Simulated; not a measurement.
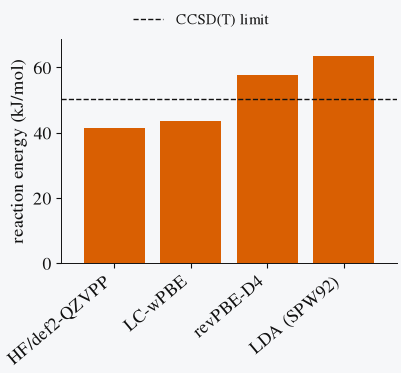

Electronic reaction energy of CH₃ClGeS (C[S][Ge][Cl]) [singlet] + CH₆OSi (C[SiH2]O) → CH₃ClGe ([CH3][Ge][Cl]) [singlet] + CH₆OSSi (CS[SiH2]O) (SMILES in brackets) at several levels (functionals in def2-TZVPP unless a basis is named), isolated molecules at PBE0-D4 triple-zeta geometries, minima by their frequencies, no zero-point or thermal terms. The line is frozen-core CCSD(T) at the basis limit (MP2 extrapolated from triple and quadruple zeta, plus CCSD(T) less MP2 in a smaller set). No dispersion term is added to LC-wPBE.

**What do zero-point energy and temperature add?**

Zero-point change −1.4 kJ/mol; at 298.15 K and 1 bar the CCSD(T) limit plus thermal terms gives an enthalpy of reaction of 48.8 and a free energy of 49.2 kJ/mol (harmonic PBE0-D4 modes, ideal gas).

**Give the values.**

```csv
level,kJ/mol,less CCSD(T) limit
HF/def2-QZVPP,41.3,−9.1
LC-wPBE,43.7,−6.7
revPBE-D4,57.7,7.3
LDA (SPW92),63.6,13.2
CCSD(T) limit,50.4,0.0
```

Note: no scalar relativity up to krypton; outer-core shells are correlated without core-valence functions, which makes the correlated values less sure; one conformer of each flexible molecule.
